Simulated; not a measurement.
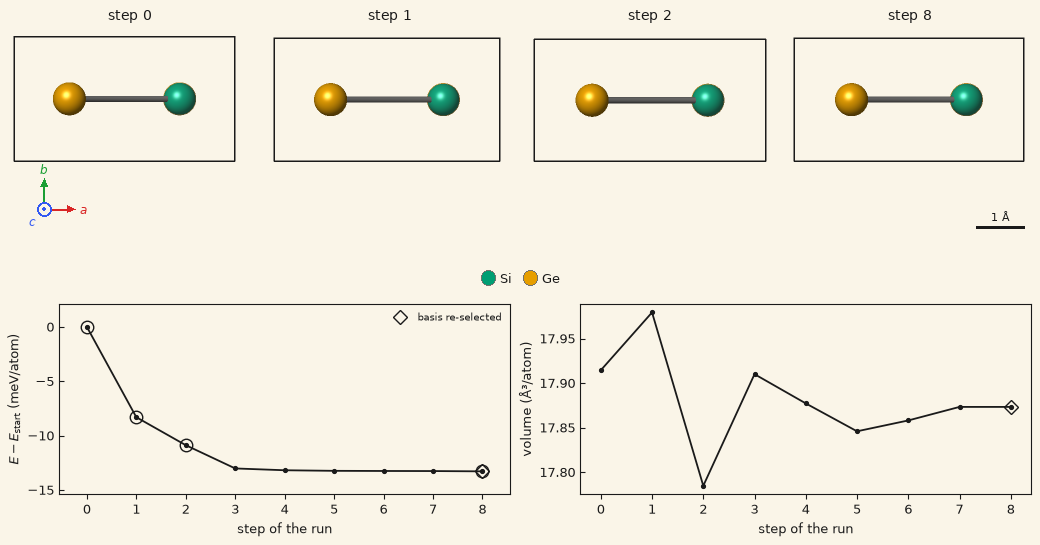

Frames of a relaxation of crystalline SiGe$_{2}$ (a generated structure, set up in Pmma), marked on the history of the run. A ball-and-stick model of the cell of the calculation, seen along the c axis.

These are results of DFT PBE, scalar-relativistic, plane waves, PAW, not measurements.

The input:
```yaml
crystal:
  lattice:
    - [4.6915482573, 0.0, 0.0]
    - [0.0, 2.6465275892, 0.0]
    - [0.0, 0.0, 8.6568795723]
  atoms:
    - { symbol: Si, position: [0.75, 0.5, 0.7449411834] }
    - { symbol: Si, position: [0.25, 0.5, 0.2550588166] }
    - { symbol: Ge, position: [0.75, 0.5, 0.4092034165] }
    - { symbol: Ge, position: [0.25, 0.5, 0.9183502554] }
    - { symbol: Ge, position: [0.25, 0.5, 0.5907965835] }
    - { symbol: Ge, position: [0.75, 0.5, 0.0816497446] }
basis:
  ecutwfc: 420
kpoints:
  mp_grid: { grid: [8, 14, 6] }
hamiltonian:
  xc: pbe
scf:
  occupations: { method: gaussian, width: 0.1 }
output:
  forces: true
  stress: true
  eigenvalues: true
relax:
  adjacent_minimum: "off"
  f_tol: 0.01
  max_steps: 80
  cell: { stress_tol: 0.05 }
```

Launched with:
```bash
dft run input.yaml --threads 1 --pin off --max-ram 2560MiB --backend cpu --events-out ev --progress --plain --runs-dir out
```

> Describe the path.

The largest moves relative to the cell, 0.064 Å, are those of Ge3 and Ge5. Ge5 goes along −c. By element the largest moves are Ge 0.064 Å, Si 0.043 Å. Cell: a 4.692 → 4.882 Å (+4.1 %), b 2.647 → 2.611 Å (−1.3 %), c 8.657 → 8.414 Å (−2.8 %). Volume −0.2 %. Among the contacts that change: Si1–Ge5 2.699 → 2.816 Å, Si1–Ge3 2.906 → 2.804 Å, Ge4–Ge6 2.739 → 2.815 Å, Ge3–Ge3 2.647 → 2.611 Å. Among the angles between lasting bonds that change: Ge6–Si2–Ge6 114.8° → 120.3°, Ge3–Si2–Ge6 177.0° → 180.0°, Ge3–Si2–Ge6 62.3° → 59.8°. The space group (tolerance 0.01 Å) goes from Pmma (No. 51) to Cmmm (No. 65). The energy falls by 13.3 meV per atom in 7 accepted moves (8 points after the start). The largest force component goes from 0.064 to 0.00094 eV/Å. Pressure: 0.29 GPa at the start and −0.01 GPa at the end. The SCF was repeated once at an unchanged geometry on a basis and grid sized afresh for the cell, which shifted the energy by less than 0.05 meV per atom at most. Energy changes below include the shifts from bases selected anew. From step 0 to 1: volume +0.4 %, energy −8.3 meV per atom. From step 1 to 2: Ge atoms move most (0.02 Å), volume −1.1 %, energy −2.6 meV per atom. From step 2 to 8: Si atoms move most (0.04 Å), volume +0.5 %, energy −2.4 meV per atom.

| step | E − E(0), meV/atom | largest force component, eV/Å | pressure, GPa | volume, Å³/atom | note |
| --- | --- | --- | --- | --- | --- |
| 0 | 0.00 | 0.0637 | 0.29 | 17.914 |  |
| 1 | -8.31 | 0.0615 | -0.21 | 17.979 |  |
| 2 | -10.88 | 0.0623 | 0.49 | 17.785 |  |
| 3 | -13.02 | 0.0095 | -0.09 | 17.910 |  |
| 4 | -13.18 | 0.0041 | 0.00 | 17.877 |  |
| 5 | -13.24 | 0.0060 | 0.11 | 17.846 |  |
| 6 | -13.25 | 0.0021 | 0.06 | 17.858 |  |
| 7 | -13.26 | 0.0010 | -0.02 | 17.873 |  |
| 8 | -13.29 | 0.0009 | -0.01 | 17.873 | same geometry, new basis |

Timing: the PBE cell relaxation behind this (6 atoms in its input) took 5.2 min of wall time on one thread of Arm Neoverse V1, with a peak memory of 0.7 GiB. The host was shared, and the program was a development build.
